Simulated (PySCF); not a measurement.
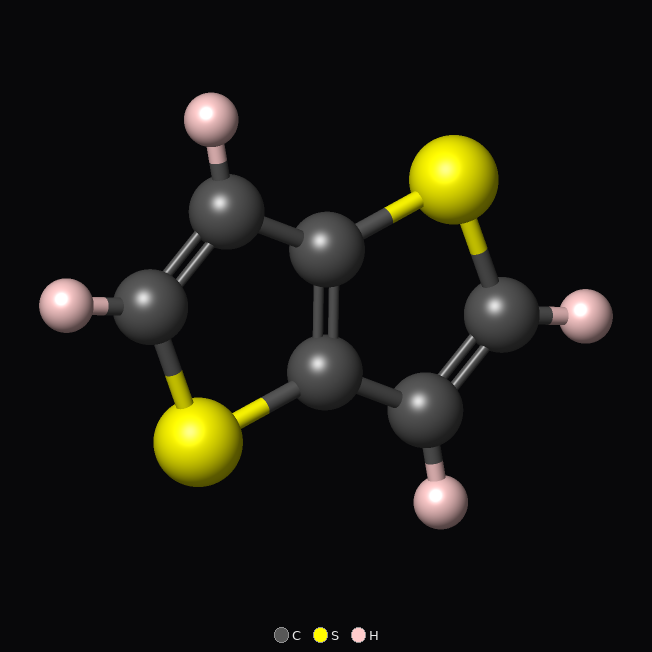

The picture comes from a calculation with PySCF.

Rendered structure (ball-and-stick style). Double and triple bonds are drawn as two and three sticks.

Q: Give the formula.

A: C₆H₄S₂, 12 atoms: 6 carbon, 4 hydrogen and 2 sulfur.

Q: How many bonds of each kind are drawn?

A: 5 C–C, 4 C–S, 4 C–H.

Q: Does it have rings?

A: Independent rings (smallest set): 2 of 5 members, 2 of them aromatic.

Q: How many sets of symmetry-equivalent atoms are there?

A: 6: 2 C, 2 C, 2 C, 2 S, 2 H, 2 H.

The PBE0-D3(BJ)/def2-SVP geometry optimisation behind this (12 atoms in its input) needed 63 s on one thread (processor not recorded).
